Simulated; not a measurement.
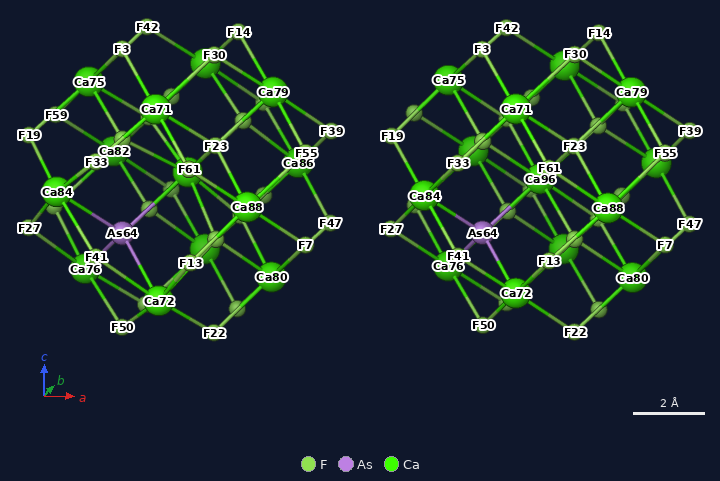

Two geometries of a defect cell of composition F$_{63}$AsCa$_{32}$, drawn at one scale. One is the start of a relaxation, the other its converged end. A ball-and-stick model of the atoms within 5.0 Å of the atom that moves most (axes of the cell of the calculation (origin shifted)), seen slightly off an axis.

All numbers below come from DFT, PBEsol, PAW, plane waves. Settings: plane-wave cutoff 420 eV; k-point mesh 1 × 1 × 1; mesh shifted by (0.25, 0.25, 0.25); collinear spin; atoms relaxed in a fixed cell; force threshold 0.03 eV/Å; at most 80 steps.

**Which one is relaxed?**

The left one is the relaxed one. After 5 geometry steps the energy has fallen by 2.998 eV per cell of the calculation. Largest force component: 2.8 eV/Å at the start, 0.014 eV/Å at the end. A Ca atom moves most: 0.33 Å along [2 3 2]. By element the largest moves are Ca 0.33 Å, F 0.22 Å, As 0.03 Å. The cell stays as it was. Among the contacts that change: As–Ca 2.334 → 2.662 Å, As–Ca 2.355 → 2.665 Å, As–Ca 2.387 → 2.661 Å, Ca–F 2.323 → 2.518 Å. Bond angles that change, for instance: Ca–F–Ca 108.4° → 120.2°, Ca–F–Ca 110.0° → 120.4°, Ca–F–Ca 110.1° → 117.9°. Cost: 30 s on 1 × NVIDIA H100 80GB HBM3 with 4 threads of AMD EPYC 7R13 Processor, peak memory 1.7 GiB.
